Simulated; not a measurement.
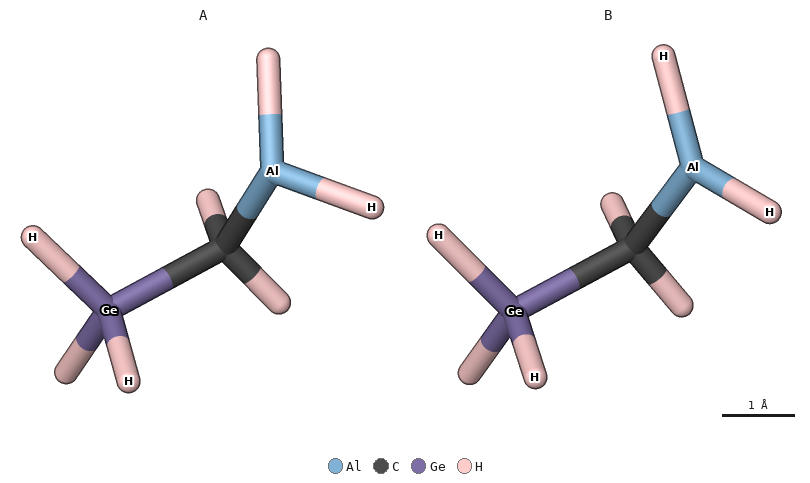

Two geometries of CH7AlGe (coarse preliminary run), drawn at one scale. One is the start of a relaxation, the other its converged end. The picture is a stick view, seen from a free direction.

Theory: RKS PBE-D4/def2-SVP. Settings: force threshold 0.03 eV/Å; at most 200 steps.

Question: Which geometry has the lower energy?

Answer: Structure B is the relaxed one. The start comes from a force field. After 4 accepted moves (5 points after the start) the energy has fallen by 10.1 kcal/mol. The largest force component goes from 1.5 to 0.021 eV/Å. The line search rejected the trial step at point 2 of the run, counted from 0. The atom that moves furthest after the best rigid fit is the Al atom (0.27 Å). Largest moves by element: Al 0.27 Å, H 0.19 Å, C 0.06 Å, Ge 0.02 Å. Near-neighbour distances that change, for instance: Al–H 1.653 → 1.601 Å, C–Ge 1.925 → 1.976 Å, Al–H 1.558 → 1.601 Å, Ge–H 1.512 → 1.555 Å. Among the angles between lasting bonds that change: H–Al–H 112.1° → 120.1°, Al–C–Ge 108.1° → 113.7°, Ge–C–H 109.8° → 106.1°. The run took of the order of 26 core-seconds on a shared host.
